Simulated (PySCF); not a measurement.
## Run report: C3H8O2S, NMR shielding calculation

System: C3H8O2S (ethyl methyl sulfone), SMILES CCS(C)(=O)=O.
Method: GIAO B3LYP/pcSseg-1 NMR shielding, non-relativistic, gas phase (PySCF 2.14.0).

The geometry comes from this level: GFN2-xTB, MD frame at 9600 fs, 500 K. Figures and captions count atoms from 1; the log counts them from 0 in places.

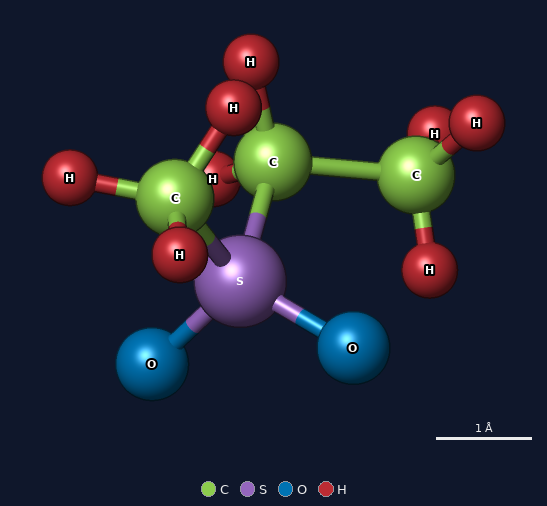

*The structure (ball-and-stick view, seen at a tilt).*

Bond lengths as drawn: C–C 1.55 Å, C–H 1.01 to 1.17 Å, C–S 1.75 to 1.76 Å and O–S 1.42 to 1.47 Å.

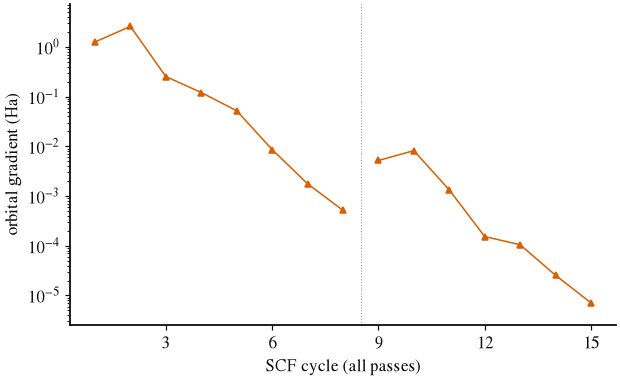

*Convergence of the self-consistent field: orbital gradient against the SCF cycle. The dotted line marks the change from a coarse to the final integration grid.*

The first 8 cycles use a coarse grid, the final grid takes over at cycle 9, and the field converges after 15 cycles in all.

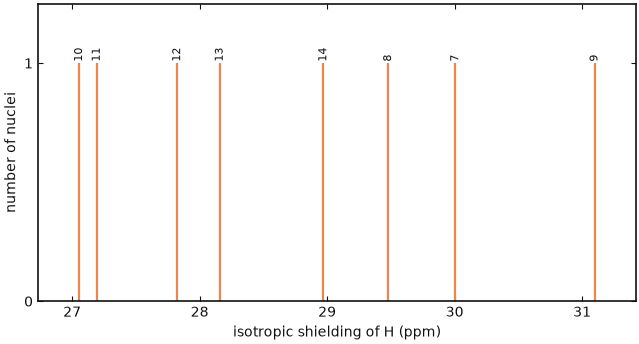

*Isotropic shieldings of the hydrogen nuclei in this fixed geometry, labelled by atom number; shielding grows to the right, so chemical shift grows to the left.*

The least shielded is H10 (27.1 ppm), the most shielded H9 (31.1 ppm).

The input that produced these results follows, with the program's output.

**Input file**
```
{"job": {"kind": "nmr", "xc": "B3LYP", "basis": "pcSseg-1", "pop": false}, "charge": 0, "multiplicity": 1}
C      1.060932    -2.515008     5.132257
C      2.351530    -2.239817     4.312007
S      2.213463    -3.185087     2.847909
C      2.420706    -1.998306     1.562389
O      0.898537    -3.804567     2.661829
O      3.267751    -4.140356     2.908610
H      1.237065    -2.323877     6.206888
H      0.216508    -1.834204     4.785289
H      0.866900    -3.484946     4.917710
H      2.452140    -1.101772     4.052023
H      3.262443    -2.599446     4.907799
H      3.469173    -1.747751     1.242223
H      1.839414    -1.067734     1.881780
H      2.033065    -2.376118     0.626978
```

The first line tells a small driver script what to run in PySCF; the rest is the geometry in Å.

Run as:
```bash
OMP_NUM_THREADS=1 python <driver script> task.json out
```

**Log**
```
coarse grid: 12016 points
cycle   1  E = -667.2930702127  dE =  1.336e+00  |g| = 1.256e+00  |ddm| = 3.405e+00
cycle   2  E = -666.3181246931  dE =  9.749e-01  |g| = 2.586e+00  |ddm| = 3.759e+00
cycle   3  E = -667.5676986528  dE = -1.250e+00  |g| = 2.528e-01  |ddm| = 2.971e+00
cycle   4  E = -667.5804299883  dE = -1.273e-02  |g| = 1.209e-01  |ddm| = 3.037e-01
cycle   5  E = -667.5831628638  dE = -2.733e-03  |g| = 5.190e-02  |ddm| = 1.134e-01
cycle   6  E = -667.5836460348  dE = -4.832e-04  |g| = 8.613e-03  |ddm| = 4.584e-02
cycle   7  E = -667.5836602666  dE = -1.423e-05  |g| = 1.764e-03  |ddm| = 8.367e-03
cycle   8  E = -667.5836609041  dE = -6.375e-07  |g| = 5.163e-04  |ddm| = 2.186e-03
final grid: 110768 points
cycle   9  E = -667.6494330397  dE = -2.446e-05  |g| = 5.190e-03  |ddm| = 1.787e-02
cycle  10  E = -667.6494246986  dE =  8.341e-06  |g| = 8.186e-03  |ddm| = 9.868e-03
cycle  11  E = -667.6494386757  dE = -1.398e-05  |g| = 1.329e-03  |ddm| = 7.111e-03
cycle  12  E = -667.6494389949  dE = -3.192e-07  |g| = 1.532e-04  |ddm| = 1.056e-03
cycle  13  E = -667.6494389984  dE = -3.548e-09  |g| = 1.049e-04  |ddm| = 2.060e-04
cycle  14  E = -667.6494390004  dE = -1.940e-09  |g| = 2.550e-05  |ddm| = 1.009e-04
cycle  15  E = -667.6494390005  dE = -1.056e-10  |g| = 7.104e-06  |ddm| = 2.280e-05
converged SCF energy = -667.6494390005

GIAO shielding tensors (ppm)
atom      isotropic    diamagn.    paramagn.     s11        s22        s33       span
  0 C      168.229     243.526     -75.297    157.444    171.861    175.381     17.937
  1 C      120.749     259.034    -138.284     87.460    113.418    161.370     73.910
  2 S      196.696    1047.859    -851.163     31.575    187.107    371.407    339.832
  3 C      134.290     262.684    -128.394    105.077    116.356    181.436     76.359
  4 O      101.654     404.732    -303.078     66.290     66.929    171.741    105.451
  5 O      109.199     387.471    -278.272     46.356     81.361    199.879    153.522
  6 H       30.006      22.419       7.586     25.478     27.581     36.959     11.480
  7 H       29.480      30.513      -1.033     25.489     27.553     35.396      9.907
  8 H       31.098      27.070       4.028     25.868     32.643     34.782      8.914
  9 H       27.055      32.476      -5.421     24.052     27.241     29.872      5.821
 10 H       27.194      22.669       4.525     23.147     27.241     31.193      8.046
 11 H       27.825      31.361      -3.536     24.717     25.812     32.945      8.227
 12 H       28.159      39.530     -11.371     24.823     27.129     32.524      7.700
 13 H       28.971      39.006     -10.035     25.504     27.641     33.766      8.262
```

**Summary**

- outcome: converged
- total energy: −667.649439 hartree
- HOMO: −7.87 eV
- LUMO: 0.07 eV
- dipole moment: 4.85 D
- isotropic shielding, C: 120.7 to 168.2 ppm
- isotropic shielding, S: 196.7 ppm
- isotropic shielding, O: 101.7 to 109.2 ppm
- isotropic shielding, H: 27.1 to 31.1 ppm
- hardware: 1 CPU thread, shared host
- wall time: 14 s
- peak memory: 0.81 GiB

Hardware used: one thread of Arm Neoverse V1. The machine was shared with other jobs.
